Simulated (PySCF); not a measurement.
**Hf⁺: atomic calculation**

Hf⁺, configuration 1s2 2s2 2p6 3s2 3p6 3d10 4s2 4p6 4d10 4f14 5s2 5p6 5d1 6s2, multiplicity 2. Computed at this level: unrestricted PW91, aug-cc-pV5Z-PP with ECP60, scalar-relativistic core potential (PySCF).

## Input file
```python
from pyscf import gto, scf, dft, mp, cc
import basis_set_exchange as bse
txt = bse.get_basis("aug-cc-pV5Z-PP", elements=["Hf"], fmt="nwchem", header=False)
cut = txt.index("\nECP")
mol = gto.M(atom="Hf 0 0 0", charge=1, spin=1, symmetry="D2h",
            basis=gto.basis.parse(txt[:cut]),
            ecp={"Hf": gto.basis.parse_ecp(txt[cut:])})
mf = dft.UKS(mol, xc="PW91,PW91")
mf.irrep_nelec = {'Ag': (2, 2), 'B1g': (1, 0), 'B1u': (1, 1), 'B2u': (1, 1), 'B3u': (1, 1)}
mf.kernel()
```

The script is an equivalent of what the driver set up; the driver started from orbitals of its own, so the log can be shorter than this script's would be, and it computed the properties (radii, ⟨L²⟩, response) afterwards. It held the occupations shell by shell, which the script's counts by irreducible representation don't always enforce.

Hardware: 1 thread of Arm Neoverse V1, 23 GiB of memory available, shared host.

The run was one of a batch that the task file lists, launched with:
```bash
OMP_NUM_THREADS=1 python <driver script> TASK.json OUT
```

## Output (extracts)
```
damping factor = 0
level_shift factor = 0
DIIS = <class 'pyscf.scf.diis.CDIIS'>
diis_start_cycle = 1
diis_space = 10
diis_damp = 0
SCF conv_tol = 1e-09
SCF conv_tol_grad = None
number electrons alpha = 6  beta = 5
XC functionals = PW91,PW91
    J. P. Perdew. In P. Ziesche and H. Eschrig, editors, Proceedings of the 75. WE-Heraeus-Seminar and 21st Annual International Symposium on Electronic Structure of Solids, 11. Berlin, 1991. Akademie Verlag.
    J. P. Perdew, J. A. Chevary, S. H. Vosko, K. A. Jackson, M. R. Pederson, D. J. Singh, and C. Fiolhais.,  Phys. Rev. B 46, 6671 (1992)
    J. P. Perdew, J. A. Chevary, S. H. Vosko, K. A. Jackson, M. R. Pederson, D. J. Singh, and C. Fiolhais.,  Phys. Rev. B 48, 4978 (1993)
    J. P. Perdew. In P. Ziesche and H. Eschrig, editors, Proceedings of the 75. WE-Heraeus-Seminar and 21st Annual International Symposium on Electronic Structure of Solids, 11. Berlin, 1991. Akademie Verlag.
    J. P. Perdew, J. A. Chevary, S. H. Vosko, K. A. Jackson, M. R. Pederson, D. J. Singh, and C. Fiolhais.,  Phys. Rev. B 46, 6671 (1992)
    J. P. Perdew, J. A. Chevary, S. H. Vosko, K. A. Jackson, M. R. Pederson, D. J. Singh, and C. Fiolhais.,  Phys. Rev. B 48, 4978 (1993)
cycle= 1 E= -48.2247514336234  delta_E= -0.00879  |g|= 0.0728  |ddm|= 1.03
cycle= 2 E= -48.2317616271763  delta_E= -0.00701  |g|= 0.0465  |ddm|= 0.422
cycle= 3 E= -48.2355791250395  delta_E= -0.00382  |g|= 0.0209  |ddm|= 0.221
cycle= 4 E= -48.2362894918898  delta_E= -0.00071  |g|= 0.0138  |ddm|= 0.0855
cycle= 5 E= -48.2364868128942  delta_E= -0.000197  |g|= 0.0015  |ddm|= 0.0636
cycle= 6 E= -48.236488694053  delta_E= -1.88e-06  |g|= 0.000317  |ddm|= 0.00794
cycle= 7 E= -48.2364889932923  delta_E= -2.99e-07  |g|= 6.73e-05  |ddm|= 0.00319
cycle= 8 E= -48.2364890102706  delta_E= -1.7e-08  |g|= 5.68e-06  |ddm|= 0.000596
cycle= 9 E= -48.2364890102893  delta_E= -1.87e-11  |g|= 8.37e-07  |ddm|= 1.13e-05
converged SCF energy = -48.2364890102893  <S^2> = 1.3937802  2S+1 = 2.5641998
```

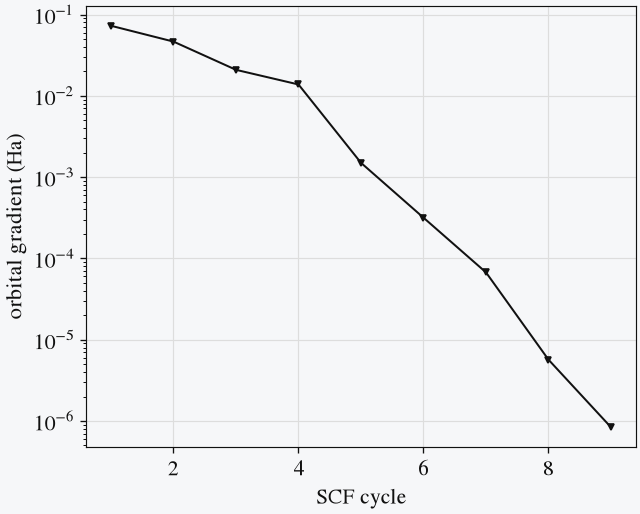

**Figure 1.** Convergence: orbital gradient against the SCF cycle. The residual falls at every step. It goes from 0.073 to 8.4×10⁻⁷ in 9 steps.

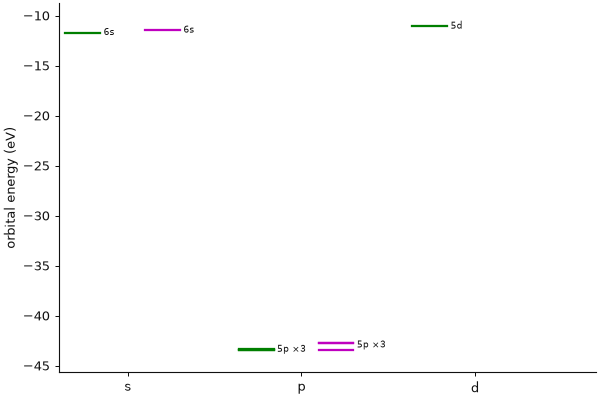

**Figure 2.** Orbital energies of the mean field, from the top down to −43.4 eV, by angular momentum, α spin at the left of each column and β at the right; ×n counts the orbitals under one label. The highest filled orbital is 5d α at −11.0 eV, the lowest empty one d α at −10.2 eV.

## Results in brief

- outcome: converged
- total energy (valence electrons, under a core potential): −48.236489 hartree
- ⟨S²⟩: 1.394
- ⟨L²⟩: 8.55
- SCF iterations: 9
- wall time: 8.9 s

## Notes

⟨S²⟩ is 1.39 where a pure state of this multiplicity has 0.75, so the determinant is spin-contaminated. ⟨L²⟩ departs from that of the intended term, so the determinant mixes terms. To bear in mind: populations left the configuration by 0.42 electrons.
